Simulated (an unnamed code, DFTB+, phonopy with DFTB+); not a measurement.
**GeCl2 (P-6m2): a ladder of cost for phonons**

Wanted: phonons of GeCl2 (P-6m2) from tight binding beside DFT, with their cost.

Method: DFT PBEsol, scalar-relativistic, plane waves, PAW (first level), in the unnamed code.

The structure was built from a prototype and need not be the compound's stable phase.

## 1. Set-up

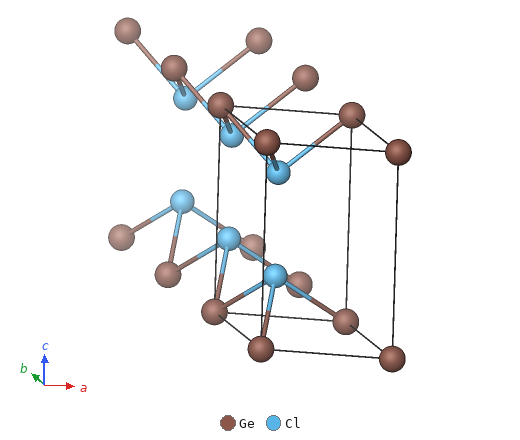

Start, viewed slightly off an axis; germanium brown, chlorine blue. 1×3×1 cells are drawn. Bonds to atoms that aren't drawn are left out. Some periodic images of atoms are drawn too.

## 2. A first look

A cheap run with smearing and empty bands tells whether the crystal has a gap, which sets the smearing width and the k meshes later on.

input.yaml reads:

```yaml
crystal:
  lattice:
    - [3.508292, 0.0, 0.0]
    - [-1.754146, 3.03827, 0.0]
    - [0.0, 0.0, 5.68292]
  atoms:
    - { symbol: Ge, position: [0.0, 0.0, 0.0] }
    - { symbol: Cl, position: [0.33333333, 0.66666667, 0.25] }
    - { symbol: Cl, position: [0.33333333, 0.66666667, 0.75] }
kpoints:
  mp_grid: { grid: [6, 6, 4] }
hamiltonian:
  xc: pbesol
scf:
  occupations: { method: gaussian, width: 0.1 }
output:
  forces: true
  stress: true
  eigenvalues: true
```

The run is started by

```
$ dft run input.yaml --threads 2 --pin off --max-ram 5120MiB --backend cpu --events-out ev --progress --plain --runs-dir out
```

Numbers of over 12 decimals in the logs are rounded to 6 here.

The program printed:

```text
Engine: dft, x86_64-unknown-linux-gnu
Pseudopotentials: kind: paw
Pseudopotential: Ge, paw, valence charge 14, recommended cutoff 420 eV (normal), Ge.paw
Pseudopotential: Cl, paw, valence charge 7, recommended cutoff 420 eV (normal), Cl.paw
Functional definition: PBEsol
  exchange = pbesol_x
  correlation = pbesol_c
Crystal: 3 atoms, lattice volume = 60.575 Å³
Basis set: ecut = 420 eV, 1165 PW (Γ), exchange–correlation on 48×48×80 points (8 copies of the dense FFT grid, shifted against one another)
Bands: 18, of which v1, the nominal top of the filled ones, is band 14 counted from 1 (13 counted from 0)
Symmetry: 12 space group operations
Space group: P-6m2 (ITA 187), of the structure as read, at distance tolerance 3.9e-5 Å
k-points: 21 of 144 (time reversal used)
Non-local potential: Ge, projectors of the file, l = 0: 2, l = 1: 2, l = 2: 3, l = 3: 1
Non-local potential: Cl, projectors of the file, l = 0: 2, l = 1: 2, l = 2: 2
[...]
E_core_change = 1.074800  (= ΣΔE_core)
  E_smearing   = -0.000000  (= −TS)
  E_closure    = 0.000000  (closes the sum)
  Σ components = -6375.939425   (vs F -6375.939425, Δ=0.00e0)
--- Forces (eV/Å), atoms counted from 1 ---
  atom   1  Ge     0.00000000     0.00000000     0.00000000
  atom   2  Cl     0.00000000    -0.00000000     1.91618982
  atom   3  Cl     0.00000000    -0.00000000    -1.91618982
  max |Σ_I F_I| component: 3.70e-16 eV/Å
--- Stress (GPa, compression-positive) ---
       15.083195       0.000000       0.000000
        0.000000      15.083195       0.000000
        0.000000       0.000000      29.894271
  P = ⅓ Tr σ = 20.0202 GPa (200.202 kbar)
--- Band table (eV; the first three rows and the last of 21) ---
  k-point 0: bands = [... 10 lower, 4.4955, 4.4955, 4.8735, 5.2677, 10.1185, 10.3431, 10.3431, 13.8724]
  k-point 1: bands = [... 10 lower, 3.6599, 4.3533, 4.3533, 5.7690, 9.7718, 10.4153, 10.4153, 14.7102]
  k-point 2: bands = [... 10 lower, 3.4801, 4.1791, 4.1791, 5.9588, 9.4695, 10.4871, 10.4871, 16.0114]
  k-point 20: bands = [... 10 lower, 2.2682, 2.2920, 3.5445, 6.9111, 9.6902, 11.9713, 13.0522, 14.8761]
[key lines of the parts left out:]
SCF converged after 7 iterations
Free energy (F): -6375.939425 eV
Fermi energy:    7.675745 eV
```

Elapsed: 1.3 s, on 2 threads of Intel Xeon Platinum 8259CL at 2.50GHz (Skylake/Cascade Lake), shared host; peak memory 0.38 GiB.

Worked out from the results:

```yaml
pressure: 20.02 GPa
gap_on_the_k_mesh: 1.532 eV
volume_per_atom: 20.19 Å³
```

A gap of 1.5 eV opens on this mesh, so the crystal is taken as an insulator; the start stands at 20 GPa.

## 3. Rough relaxation

The start is far from rest, so a first relaxation with loose thresholds takes it most of the way.

Edit input.yaml of step 2 so:

```diff
@@ -19 +19,6 @@
   eigenvalues: true
+relax:
+  adjacent_minimum: "off"
+  f_tol: 0.05
+  max_steps: 80
+  cell: { stress_tol: 0.5 }
```

The program printed:

```text
[...]
Crystal: 3 atoms, lattice volume = 60.575 Å³
Basis set: ecut = 420 eV, 1165 PW (Γ), exchange–correlation on 48×48×80 points (8 copies of the dense FFT grid, shifted against one another)
Bands: 18, of which v1, the nominal top of the filled ones, is band 14 counted from 1 (13 counted from 0)
Symmetry: 12 space group operations
[...]
k-points: 21 of 144 (time reversal used)
[...]
SCF iter   1: F=—  HF=-6375.954051 eV  |F-HF|=—  |Δ(HF+E_count)|=         —  Δρ=6.95e-3  dr2=5.26e-2  ethr=1.77e-3  ⟨swp⟩=5.8  Hψ=1917  notcnv=0
[...]
SCF iter   7: F=-6375.939425 eV  HF=-6375.939425 eV  |F-HF|=1.95e-8  |Δ(HF+E_count)|=   7.93e-7  Δρ=3.19e-6  dr2=7.39e-9  ethr=3.57e-10  ⟨swp⟩=7.0  Hψ=1713  notcnv=0
SCF 1 converged in 7 iterations: F = -6375.939425 eV  dr2 = 7.39e-9
[...]
0.000000       0.000000       0.128483
  P = ⅓ Tr σ = 0.0575 GPa (0.575 kbar)
--- Band table (eV; the first three rows and the last of 21) ---
  k-point 0: bands = [... 10 lower, 0.3322, 0.8894, 0.8894, 1.2007, 5.5484, 6.3320, 6.3320, 9.5183]
  k-point 1: bands = [... 10 lower, 0.3424, 0.8762, 0.8762, 1.4332, 5.4219, 6.3385, 6.3385, 9.8920]
  k-point 2: bands = [... 10 lower, 0.3530, 0.8624, 0.8624, 1.6032, 5.3039, 6.3450, 6.3450, 10.3570]
  k-point 20: bands = [... 10 lower, -1.3456, -0.5243, 0.6352, 1.8726, 4.8366, 7.1845, 7.2374, 11.4705]
--- Relaxed structure (8 steps of the walk, 8 accepted, 2 SCFs on fresh bases) ---
  F+E_penalty+E_count = -6377.02786023 eV   max|allowed force component| = 9.101e-3 eV/Å   (the final SCF, on the basis selected at the relaxed cell)
  cell:  # Å, volume = 85.4558 Å³
    - [3.702989, 0, 0.0]
    - [-1.851495, 3.206883, 0.0]
    - [0.0, 0.0, 7.196249]
  atoms:
    - { symbol: Ge, position: [3.700743442989877e-17, 3.289549685743082e-17, -2.0350142485163816e-19] }
    - { symbol: Cl, position: [0.333333, 0.666667, 0.226435] }
    - { symbol: Cl, position: [0.333333, 0.666667, 0.773565] }
[key lines of the parts left out:]
SCF converged after 7 iterations
Free energy (F): -6377.027860 eV
Fermi energy:    3.364073 eV
```

The job ended after 16 s (2 threads; peak memory 0.44 GiB; 30 s of CPU time).

Relaxation path:

```tsv
step	energy less that of the first step (eV)	largest force component (eV/Å)	pressure (GPa)	volume (Å³)
1	0.0000	1.9162	20.02	60.58
2	-0.6827	0.4007	9.32	65.85
3	-0.9382	0.1748	4.22	71.19
4	-1.0324	0.0740	0.87	76.28
5	-1.0512	0.0112	-0.04	79.84
6*	-1.0729	0.0121	0.44	79.84
7	-1.0854	0.0024	0.17	82.70
8	-1.0871	0.0020	0.09	83.96
9	-1.0878	0.0092	0.05	85.46
10*	-1.0884	0.0091	0.06	85.46
```

Relaxation steps marked * repeat the geometry before them on a plane-wave basis chosen anew for their cell, so energy and pressure can jump there.

The run keeps the 12 symmetry operations that it works with, so distortions that break them were not tested.

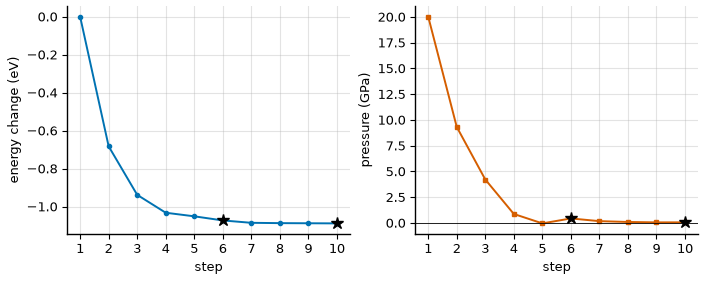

Energy and pressure along the relaxation. Stars mark steps on a basis chosen anew.

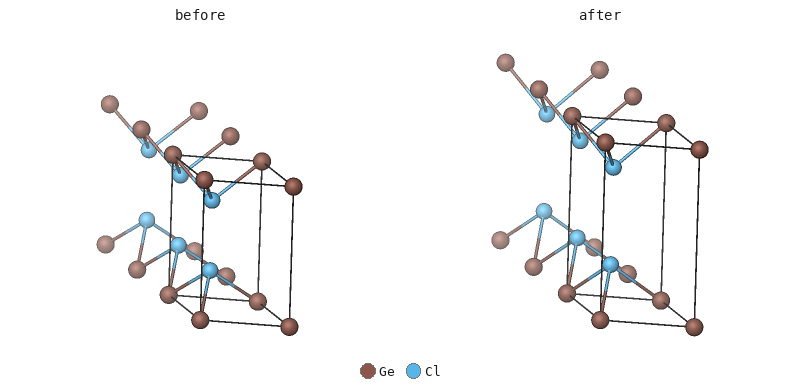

Before and after, at one scale. Bonds to atoms that aren't drawn are left out.

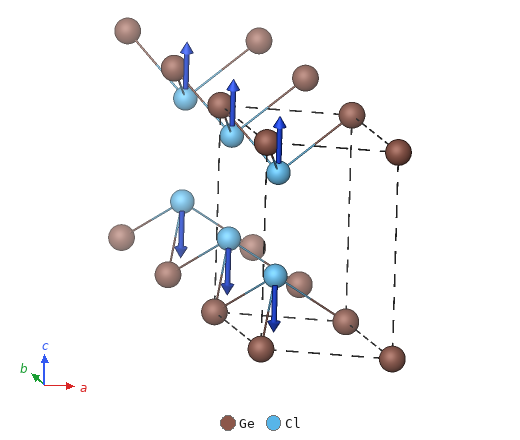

Displacements in the relaxation, exaggerated, measured against the changing cell; the longest in the cell stands for 0.17 Å. Bonds to atoms that aren't drawn are left out. 1×3×1 cells are drawn. Some periodic images of atoms are drawn too.

```tsv
cell as run	before	after	change
a (Å)	3.508	3.703	+5.5 %
b (Å)	3.508	3.703	+5.5 %
c (Å)	5.683	7.196	+26.6 %
volume (Å³/atom)	20.19	28.49	+41.1 %
```

The atoms that moved most (Å, as changes of fractional coordinates times the final cell):

```tsv
atom	dx	dy	dz	length
Cl3	0.000	0.000	0.170	0.170
Cl2	0.000	0.000	-0.170	0.170
```

Final coordinates:

```cif
data_structure
_symmetry_space_group_name_H-M 'P 1'
_symmetry_Int_Tables_number 1
_cell_length_a 3.7030
_cell_length_b 3.7030
_cell_length_c 7.1962
_cell_angle_alpha 90.000
_cell_angle_beta 90.000
_cell_angle_gamma 120.000
_cell_volume 85.46
loop_
_atom_site_label
_atom_site_type_symbol
_atom_site_fract_x
_atom_site_fract_y
_atom_site_fract_z
_atom_site_occupancy
Ge1 Ge 0.00000 0.00000 0.00000 1
Cl2 Cl 0.33333 0.66667 0.22644 1
Cl3 Cl 0.33333 0.66667 0.77356 1
```

Worked out from the results:

| Property | Result |
| --- | --- |
| pressure | 0.05747 GPa |
| gap on the k-mesh | 2.609 eV |
| volume per atom | 28.49 Å³ |

## 4. Relaxation

Harmonic phonons need atoms free of forces, and the cell at zero pressure is wanted, so the reference level first brings cell and atoms to rest.

input.yaml, the sections that differ from step 3:

```yaml
crystal:
  lattice:
    - [3.7029891884, 0.0, 0.0]
    - [-1.8514945942, 3.2068827071, 0.0]
    - [0.0, 0.0, 7.1962486166]
  atoms:
    - { symbol: Ge, position: [0.0, 0.0, 0.0] }
    - { symbol: Cl, position: [0.3333333333, 0.6666666667, 0.2264350428] }
    - { symbol: Cl, position: [0.3333333333, 0.6666666667, 0.7735649572] }
scf:
  occupations: { method: gaussian, width: 0.02 }
relax:
  adjacent_minimum: "off"
  f_tol: 0.005
  max_steps: 80
  cell: { stress_tol: 0.05 }
# kpoints, hamiltonian, output: as in step 3
```

The program printed:

```text
[...]
Crystal: 3 atoms, lattice volume = 85.456 Å³
Basis set: ecut = 420 eV, 1657 PW (Γ), exchange–correlation on 50×50×100 points (8 copies of the dense FFT grid, shifted against one another)
Bands: 18, of which v1, the nominal top of the filled ones, is band 14 counted from 1 (13 counted from 0)
Symmetry: 12 space group operations
[...]
k-points: 21 of 144 (time reversal used)
[...]
SCF iter   1: F=—  HF=-6377.035246 eV  |F-HF|=—  |Δ(HF+E_count)|=         —  Δρ=4.34e-3  dr2=2.32e-2  ethr=1.77e-3  ⟨swp⟩=6.7  Hψ=1899  notcnv=0
[...]
SCF iter   7: F=-6377.027860 eV  HF=-6377.027860 eV  |F-HF|=7.65e-8  |Δ(HF+E_count)|=   1.58e-6  Δρ=3.84e-6  dr2=1.52e-8  ethr=3.57e-10  ⟨swp⟩=7.1  Hψ=1716  notcnv=0
SCF 1 converged in 7 iterations: F = -6377.027860 eV  dr2 = 1.52e-8
[...]
relax step   1: F+E_penalty+E_count = -6377.02786022 eV  Δ(F+E_penalty+E_count) = +0.000e0 eV  max|allowed force component| = 9.097e-3 eV/Å  Δτ_max = 0.0000 Å  P = +0.058 GPa  Ω = 85.456 Å³  (7 SCF iters, dr2 threshold 1.00e-7 eV, accepted)
[...]
relax step   2: F+E_penalty+E_count = -6377.02791966 eV  Δ(F+E_penalty+E_count) = -5.944e-5 eV  max|allowed force component| = 1.149e-2 eV/Å  Δτ_max = 0.0001 Å  P = -0.011 GPa  Ω = 85.584 Å³  energy of the carried Pulay correction = -5.824e-6 eV  (4 SCF iters, dr2 threshold 4.11e-8 eV, accepted)
[...]
relax step   4: F+E_penalty+E_count = -6377.02817096 eV  Δ(F+E_penalty+E_count) = -1.765e-4 eV  max|allowed force component| = 1.027e-4 eV/Å  Δτ_max = 0.0217 Å  P = -0.012 GPa  Ω = 86.969 Å³  energy of the carried Pulay correction = -6.843e-5 eV  (7 SCF iters, dr2 threshold 5.88e-9 eV, accepted)
[...]
relax step   6: F+E_penalty+E_count = -6377.02826556 eV  Δ(F+E_penalty+E_count) = -8.598e-5 eV  max|allowed force component| = 1.576e-4 eV/Å  Δτ_max = 0.0000 Å  P = -0.006 GPa  Ω = 87.262 Å³  stress off target by 1.14e-2 GPa  SCF on the basis re-selected at this cell (its energy is not comparable with the rows above)  (8 SCF iters)
[...]
SCF converged after 8 iterations
Free energy (F): -6377.028266 eV
[...]
Internal energy: -6377.028266 eV  (E = F + TS)
E sigma→0 (E₀):  -6377.028266 eV
Fermi energy:    3.171176 eV
[...]
--- Forces (eV/Å), atoms counted from 1 ---
  atom   1  Ge     0.00000000    -0.00000000     0.00000000
  atom   2  Cl     0.00000000     0.00000000     0.00015761
  atom   3  Cl    -0.00000000     0.00000000    -0.00015761
  max |Σ_I F_I| component: 1.85e-16 eV/Å
--- Stress (GPa, compression-positive) ---
       -0.011444       0.000000       0.000000
        0.000000      -0.011444       0.000000
        0.000000       0.000000       0.005825
  P = ⅓ Tr σ = -0.0057 GPa (-0.057 kbar)
--- Band table (eV; the first three rows and the last of 21) ---
  k-point 0: bands = [... 10 lower, 0.1507, 0.6983, 0.6983, 1.0461, 5.3421, 6.1435, 6.1435, 9.1966]
  k-point 1: bands = [... 10 lower, 0.1579, 0.6889, 0.6889, 1.2331, 5.2287, 6.1483, 6.1483, 9.5485]
  k-point 2: bands = [... 10 lower, 0.1654, 0.6792, 0.6792, 1.3786, 5.1227, 6.1531, 6.1531, 9.9744]
  k-point 20: bands = [... 10 lower, -1.5568, -0.7038, 0.4866, 1.6679, 4.6287, 6.9959, 7.0148, 11.3114]
--- Relaxed structure (5 steps of the walk, 5 accepted, 1 SCFs on fresh bases) ---
[...]
cell:  # Å, volume = 87.2622 Å³
    - [3.703206, 0.0, 0.0]
    - [-1.851603, 3.207070, 0.0]
    - [0.0, 0.0, 7.347509]
  atoms:
    - { symbol: Ge, position: [0, -2.878355989888597e-17, 0.0] }
    - { symbol: Cl, position: [0.333333, 0.666667, 0.222007] }
    - { symbol: Cl, position: [0.333333, 0.666667, 0.777993] }
```

Run time: 11 s. Hardware: 2 threads; peak memory 0.44 GiB.

Relaxation path:

```tsv
step	energy less that of the first step (eV)	largest force component (eV/Å)	pressure (GPa)	volume (Å³)
1	0.0000	0.0091	0.06	85.46
2	-0.0001	0.0115	-0.01	85.58
3	-0.0001	0.0097	-0.02	85.83
4	-0.0003	0.0001	-0.01	86.97
5	-0.0003	0.0002	-0.01	87.26
6*	-0.0004	0.0002	-0.01	87.26
```

Relaxation steps marked * repeat the geometry before them on a plane-wave basis chosen anew for their cell, so energy and pressure can jump there.

Forces are held to the 12 operations that the run works with; a distortion that breaks them can't arise in this run.

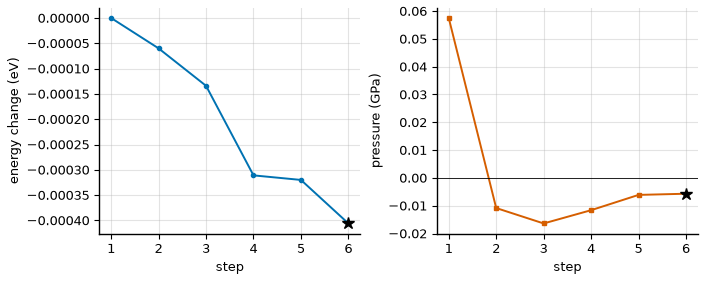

Energy and pressure along the relaxation. Stars mark steps on a basis chosen anew.

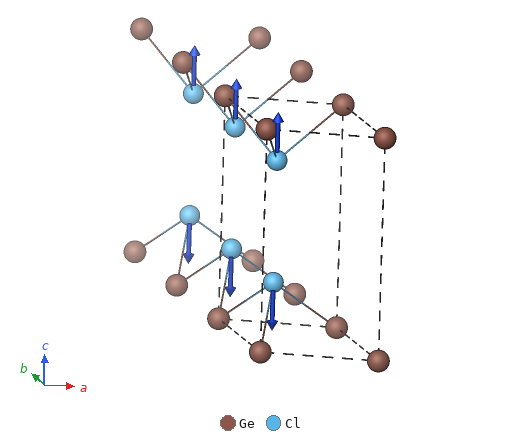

Displacements in the relaxation, exaggerated, measured against the changing cell; the longest in the cell stands for 0.03 Å. Bonds to atoms that aren't drawn are left out. 1×3×1 cells are drawn. Some periodic images of atoms are drawn too.

```tsv
conventional cell, symmetrised	before	after	change
a (Å)	3.703	3.703	+0.0 %
b (Å)	3.703	3.703	+0.0 %
c (Å)	7.196	7.348	+2.1 %
volume (Å³/atom)	28.49	29.09	+2.1 %
```

The atoms that moved most (Å, as changes of fractional coordinates times the final cell):

```tsv
atom	dx	dy	dz	length
Cl2	0.000	0.000	-0.033	0.033
Cl3	0.000	0.000	0.033	0.033
```

The relaxed structure:

```xyz
3
Lattice="3.7032 0.0000 0.0000 -1.8516 3.2071 0.0000 0.0000 0.0000 7.3475" Properties=species:S:1:pos:R:3 pbc="T T T"
Ge    0.0000    0.0000    0.0000
Cl    0.0000    2.1380    1.6312
Cl    0.0000    2.1380    5.7163
```

Numbers from this step:

| Item | Value |
| --- | --- |
| pressure | -0.005688 GPa |
| gap on the k-mesh | 2.637 eV |
| volume per atom | 29.09 Å³ |

## 5. Tight relaxation

Linear response wants forces and stress near zero, so the relaxation is tightened. Mesh or smearing change with it, which can move the cell a little.

input.yaml, the sections that differ from step 4:

```yaml
crystal:
  lattice:
    - [3.7032056404, 0.0, 0.0]
    - [-1.8516028202, 3.2070701601, 0.0]
    - [0.0, 0.0, 7.3475087566]
  atoms:
    - { symbol: Ge, position: [0.0, 0.0, 0.0] }
    - { symbol: Cl, position: [0.3333333333, 0.6666666667, 0.2220071911] }
    - { symbol: Cl, position: [0.3333333333, 0.6666666667, 0.7779928089] }
scf:
  occupations: { method: fixed }
relax:
  adjacent_minimum: "off"
  f_tol: 0.001
  max_steps: 60
  cell: { stress_tol: 0.01 }
# kpoints, hamiltonian, output: as in step 4
```

The program printed:

```text
[...]
Crystal: 3 atoms, lattice volume = 87.262 Å³
Basis set: ecut = 420 eV, 1741 PW (Γ), exchange–correlation on 50×50×100 points (8 copies of the dense FFT grid, shifted against one another)
Bands: 18, of which v1, the nominal top of the filled ones, is band 14 counted from 1 (13 counted from 0)
Symmetry: 12 space group operations
[...]
k-points: 21 of 144 (time reversal used)
[...]
SCF iter   1: F=—  HF=-6377.035844 eV  |F-HF|=—  |Δ(HF+E_count)|=         —  Δρ=4.29e-3  dr2=2.34e-2  ethr=1.77e-3  ⟨swp⟩=4.4  Hψ=1600  notcnv=0  defer=24
[...]
SCF iter   7: F=-6377.028266 eV  HF=-6377.028265 eV  |F-HF|=8.34e-8  |Δ(HF+E_count)|=   1.44e-6  Δρ=4.04e-6  dr2=1.84e-8  ethr=3.57e-10  ⟨swp⟩=8.8  Hψ=1872  notcnv=0
SCF 1 converged in 7 iterations: F = -6377.028266 eV  dr2 = 1.84e-8
[...]
relax step   1: F+E_penalty+E_count = -6377.02826555 eV  Δ(F+E_penalty+E_count) = +0.000e0 eV  max|allowed force component| = 1.500e-4 eV/Å  Δτ_max = 0.0000 Å  P = -0.006 GPa  Ω = 87.262 Å³  (7 SCF iters, dr2 threshold 1.00e-7 eV, accepted)
[...]
relax step   2: F+E_penalty+E_count = -6377.02826822 eV  Δ(F+E_penalty+E_count) = -2.668e-6 eV  max|allowed force component| = 1.309e-3 eV/Å  Δτ_max = 0.0003 Å  P = -0.002 GPa  Ω = 87.234 Å³  energy of the carried Pulay correction = +1.219e-6 eV  (6 SCF iters, dr2 threshold 3.26e-10 eV, accepted)
[...]
relax step   5: F+E_penalty+E_count = -6377.02826797 eV  Δ(F+E_penalty+E_count) = +3.418e-7 eV  max|allowed force component| = 5.624e-4 eV/Å  Δτ_max = 0.0004 Å  P = +0.004 GPa  Ω = 87.259 Å³  energy of the carried Pulay correction = +9.605e-8 eV  (7 SCF iters, accepted)
[...]
relax step   9: F+E_penalty+E_count = -6377.02826713 eV  Δ(F+E_penalty+E_count) = -4.509e-6 eV  max|allowed force component| = 6.940e-6 eV/Å  Δτ_max = 0.0000 Å  P = -0.000 GPa  Ω = 87.423 Å³  stress off target by 1.29e-4 GPa  SCF on the basis re-selected at this cell (its energy is not comparable with the rows above)  (9 SCF iters)
[...]
SCF converged after 9 iterations
Free energy (F): -6377.028267 eV
[...]
Internal energy: -6377.028267 eV  (E = F + TS)
E sigma→0 (E₀):  -6377.028267 eV
Fermi energy:    1.835494 eV
[...]
--- Stress (GPa, compression-positive) ---
       -0.000114       0.000000       0.000000
        0.000000      -0.000114       0.000000
        0.000000       0.000000       0.000129
  P = ⅓ Tr σ = -0.0000 GPa (-0.000 kbar)
--- Band table (eV; the first three rows and the last of 21) ---
  k-point 0: bands = [... 10 lower, 0.1356, 0.6820, 0.6820, 1.0346, 5.3262, 6.1293, 6.1293, 9.1670]
  k-point 1: bands = [... 10 lower, 0.1426, 0.6730, 0.6730, 1.2173, 5.2140, 6.1340, 6.1340, 9.5165]
  k-point 2: bands = [... 10 lower, 0.1498, 0.6636, 0.6636, 1.3605, 5.1091, 6.1387, 6.1387, 9.9383]
  k-point 20: bands = [... 10 lower, -1.5765, -0.7207, 0.4727, 1.6502, 4.6091, 6.9811, 6.9964, 11.2987]
--- Relaxed structure (8 steps of the walk, 7 accepted, 1 SCFs on fresh bases) ---
[...]
cell:  # Å, volume = 87.4226 Å³
    - [3.702419, 0, 0.0]
    - [-1.851210, 3.206389, 0.0]
    - [0.0, 0.0, 7.364142]
  atoms:
    - { symbol: Ge, position: [0.0, -2.8783559898885975e-17, 0] }
    - { symbol: Cl, position: [0.333333, 0.666667, 0.221551] }
    - { symbol: Cl, position: [0.333333, 0.666667, 0.778449] }
```

Run time: 16 s. Hardware: 2 threads; peak memory 0.44 GiB.

The steps of the relaxation:

```tsv
step	energy less that of the first step (eV)	largest force component (eV/Å)	pressure (GPa)	volume (Å³)
1	0.0000	0.0001	-0.01	87.26
2	0.0000	0.0013	0.00	87.23
3	0.0000	0.0028	0.02	87.23
4	0.0000	0.0001	0.00	87.24
5	0.0000	0.0006	0.00	87.26
6	0.0000	0.0014	0.01	87.32
7	0.0000	0.0006	0.00	87.37
8	0.0000	0.0000	0.00	87.42
9*	0.0000	0.0000	0.00	87.42
```

Relaxation steps marked * repeat the geometry before them on a plane-wave basis chosen anew for their cell, so energy and pressure can jump there. Relaxation step 3 was tried and not accepted.

The run keeps the 12 symmetry operations that it works with, so distortions that break them were not tested.

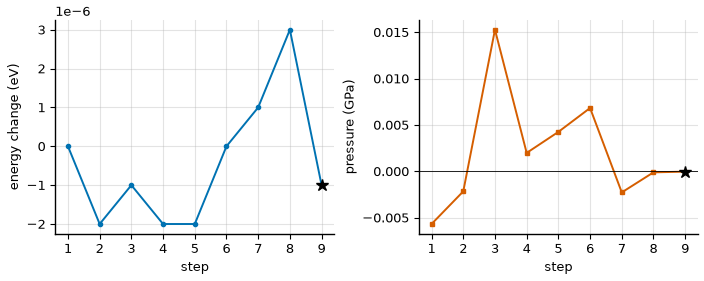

Energy and pressure along the relaxation. Stars mark steps on a basis chosen anew.

```tsv
conventional cell, symmetrised	before	after	change
a (Å)	3.703	3.702	-0.0 %
b (Å)	3.703	3.702	-0.0 %
c (Å)	7.348	7.364	+0.2 %
volume (Å³/atom)	29.09	29.14	+0.2 %
```

The relaxed structure:

```xyz
3
Lattice="3.7024 0.0000 0.0000 -1.8512 3.2064 0.0000 0.0000 0.0000 7.3641" Properties=species:S:1:pos:R:3 pbc="T T T"
Ge    0.0000    0.0000    0.0000
Cl    0.0000    2.1376    1.6315
Cl    0.0000    2.1376    5.7326
```

Worked out from the results:

```yaml
pressure: -3.30e-5 GPa
gap_on_the_k_mesh: 2.638 eV
volume_per_atom: 29.14 Å³
```

The pressure is down to 3.3e-5 GPa, small enough for phonons.

(Part 1 of 4 ends here.)

[Host names and launcher messages were left out of these logs when they were recorded.]

[Logs are printed without paths, hosts, clocks, repeated set-up lines and the standing remarks that a program may print on its own settings, such as how far it seeks lower states.]

[Hosts, paths, dates, database ids (printed as entryN), source tags and the programs' standing remarks are cut or masked in the printed files.]
